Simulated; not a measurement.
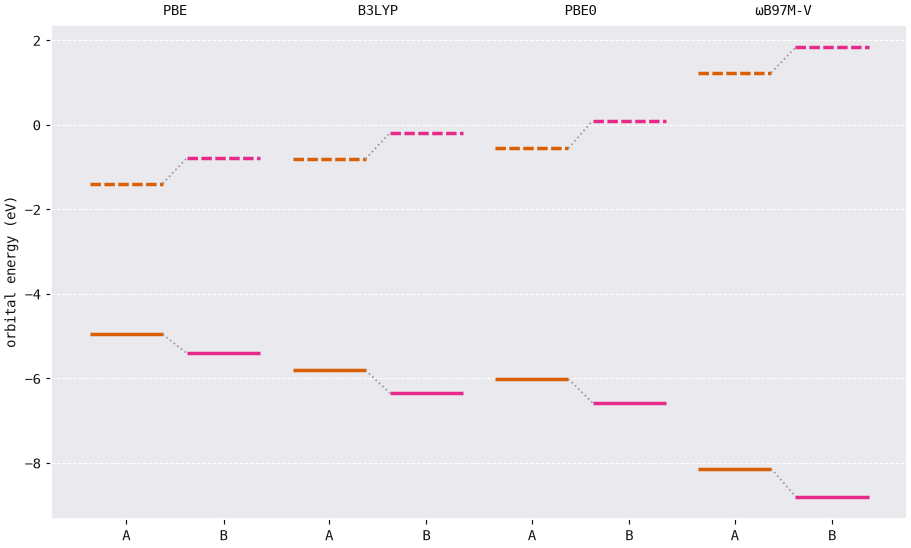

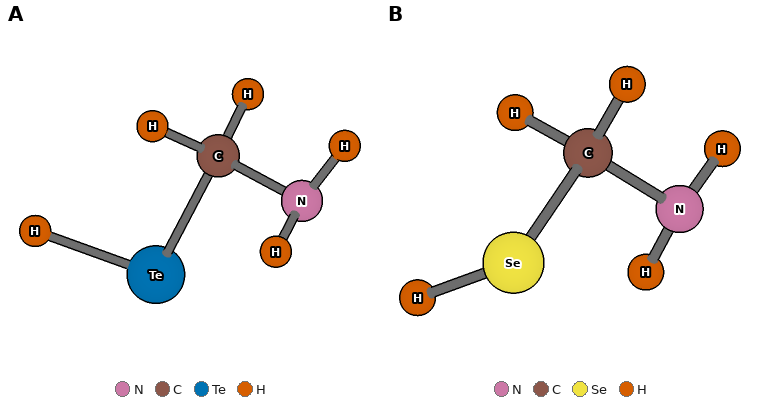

One change: A, CH₅NTe (SMILES NC[TeH]), becomes B, CH₅NSe (SMILES NC[SeH]). TeH on C is replaced by SeH. HOMO (solid) and LUMO (dashed) computed in def2-TZVPP at PBE0-D4/def2-TZVP geometries, both minima by their frequencies, gas phase. Empty levels above zero depend strongly on the basis.

### What does the change do to HOMO and LUMO?

PBE: the HOMO falls by 0.45 eV, the LUMO rises by 0.61 eV, and the separation goes from 3.57 to 4.63 eV. B3LYP: the HOMO falls by 0.55 eV, the LUMO rises by 0.61 eV, and the separation goes from 5.00 to 6.16 eV. PBE0: the HOMO falls by 0.57 eV, the LUMO rises by 0.66 eV, and the separation goes from 5.45 to 6.68 eV. ωB97M-V: the HOMO falls by 0.66 eV, the LUMO rises by 0.60 eV, and the separation goes from 9.36 to 10.63 eV.

### Do the functionals agree on the effect?

They agree on the direction for both levels; the HOMO shift lies between −0.66 and −0.45 eV and the LUMO shift between 0.60 and 0.66 eV, while the separations themselves differ by up to 6.0 eV between functionals.

Note: core potentials past krypton; spin-orbit coupling is left out, and with Te it can shift these values.
